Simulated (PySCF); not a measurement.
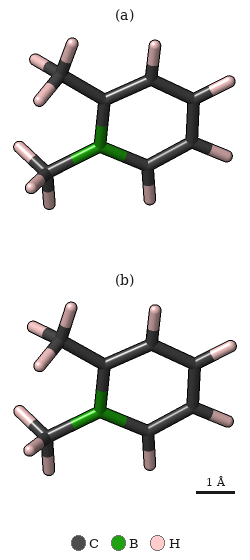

The structure of C7H10B (charge −1) before (top) and after (bottom) a relaxation, at one scale.

A stick model, seen at a tilt.

The start comes from GFN2-xTB.

These are results of PBE0-D3(BJ)/def2-SVP geometry optimisation, gas phase (PySCF), not measurements. 

Describe what moved and what it gained.

The largest move after the best rigid fit is that of an H atom, 0.086 Å. Largest moves by element: H 0.086 Å, C 0.031 Å, B 0.012 Å. Among the contacts that change: B–C 1.511 → 1.529 Å, C–H 1.094 → 1.108 Å, B–C 1.499 → 1.513 Å, C–C 1.382 → 1.395 Å. After 6 geometry steps the energy has fallen by 0.059 eV. Largest force component: 0.79 eV/Å at the start, 0.017 eV/Å at the end.

Limits of the set-up: the basis has no diffuse functions, which an anion needs.

Time and hardware: the PBE0-D3(BJ)/def2-SVP geometry optimisation behind this (18 atoms in its input) took 72 s (wall time) on one thread (processor not recorded).
